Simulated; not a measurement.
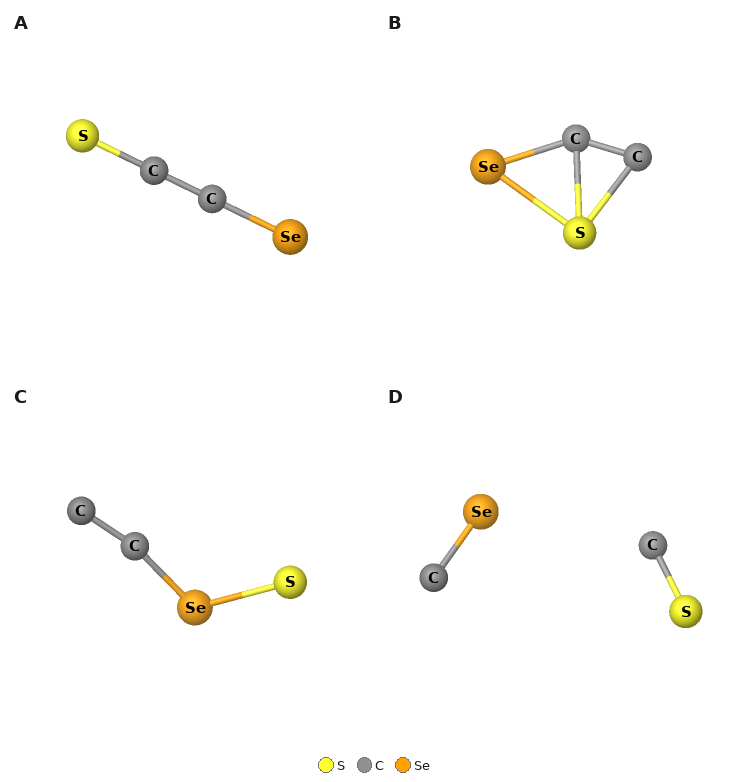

4 stationary structures of one formula. Geometries: PBE0-D4/def2-TZVP. Electronic energies: RHF-CCSD(T) (frozen core)/def2-TZVPP, without zero-point energy. No frequency run is at hand to confirm each as a minimum.

Rank them by energy, lowest first.

A is lowest (C∞v); D lies 1.947 eV above it (Cs), B lies 2.332 eV above it (Cs), C lies 2.423 eV above it (Cs).

Timing: 4 timed runs behind this (CCSD(T)/def2-TZVPP; inputs of 4 atoms) took 36 to 47 s of wall time each, on 2 threads of Arm Neoverse V2. The hosts were shared, and the program was a development build.
